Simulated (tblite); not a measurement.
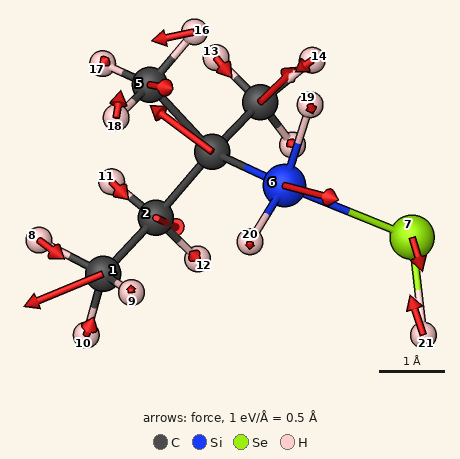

Starting geometry of C₅H₁₄SeSi with the computed forces as red arrows. The picture is a ball-and-stick view, seen at a tilt.

Level of theory: GFN2-xTB geometry optimisation, gas phase in tblite. 

> What follows when this structure is relaxed?

It isn't relaxed: the largest force vector, on C atoms, is 2.68 eV/Å. The final displacements have little in common with the starting forces (cosine between the two patterns 0.22). After 149 geometry steps the energy has fallen by 90.8 kJ/mol. The atom that moves furthest after the best rigid fit is the Se atom (1.23 Å). Largest moves by element: Se 1.23 Å, H 0.78 Å, C 0.15 Å, Si 0.09 Å. Among the contacts that change: H–Se 1.551 → 1.429 Å, C–Si 1.811 → 1.914 Å, C–C 1.474 → 1.522 Å, C–C 1.491 → 1.535 Å. Bond angles that change, for instance: Si–Se–H 111.1° → 95.7°, C–C–Si 119.1° → 111.7°, C–C–H 103.0° → 110.4°. Among other motions, groups turn about Se–Si by about 80°, C–Si by about 30°, C–C by about 25°. Cost: 2.2 s on 1 thread of Arm Neoverse N1 (shared host).
